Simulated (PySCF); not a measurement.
The calculation's input:

```
{"job": {"kind": "nmr", "xc": "PBE0", "basis": "pcSseg-1"}, "charge": 0, "multiplicity": 1}
C     -2.693415     1.722785    -0.544208
O     -1.974169     0.496359    -0.399219
C     -1.345425     0.035373    -1.493882
F     -0.460579     0.975149    -1.988592
F     -2.227035    -0.120066    -2.543512
Si    -0.449775    -1.621807    -1.057685
C      0.517713    -1.300361     0.529453
Si     1.792076     0.130898     0.466551
C      2.831717     0.034371     2.055184
H     -3.492053     1.612997    -1.280883
H     -3.113615     1.937290     0.434649
H     -2.019234     2.526028    -0.848706
H     -1.526465    -2.605879    -0.915946
H      0.386216    -1.922857    -2.220720
H     -0.191375    -1.089299     1.331135
H      1.029740    -2.220195     0.811095
H      2.666430    -0.046408    -0.699567
H      1.109859     1.425832     0.415137
H      3.350504    -0.916770     2.134369
H      2.216749     0.146307     2.943797
H      3.583216     0.817195     2.078373
```

Launched as:

```sh
OMP_NUM_THREADS=1 python probes_run.py task.json out
```

Geometry: GFN2-xTB.

Theory: PBE0/pcSseg-1, SCF density, gas phase, non-relativistic (PySCF 2.14.0).

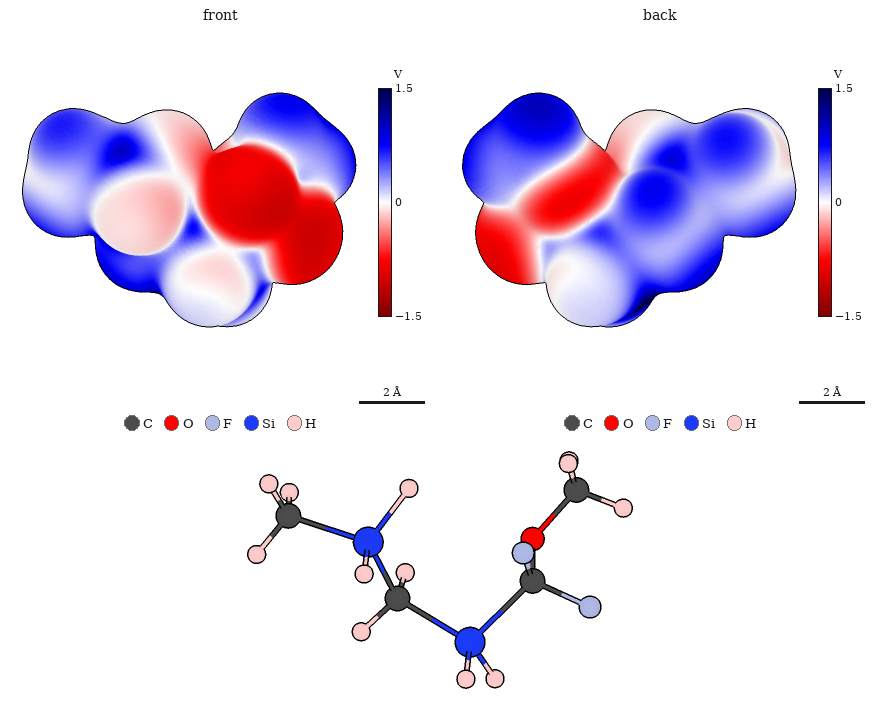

C4H12F2OSi2 (SMILES COC(F)(F)[SiH2]C[SiH2]C). The electrostatic potential painted on the density surface at 0.002 e/bohr³, seen from the front and from behind; the colour scale runs from red (negative) to blue (positive). The bare structure is drawn below in the same view.

### Where is the surface potential most negative and most positive?

The most negative region (about −1.0 V, or −23 kcal/mol for a unit charge) lies over F4 and F5, the most positive (about +1.3 V, or +30 kcal/mol for a unit charge) over Si6.

### What dipole moment does the calculation give?

Its dipole moment is 2.15 D.

Time and hardware: the PBE0/pcSseg-1 NMR shielding run behind this (21 atoms in its input) took 65 s of wall time on one thread of Arm Neoverse V2, with a peak memory of 1 GiB. The host was shared with other jobs, which can slow a run.
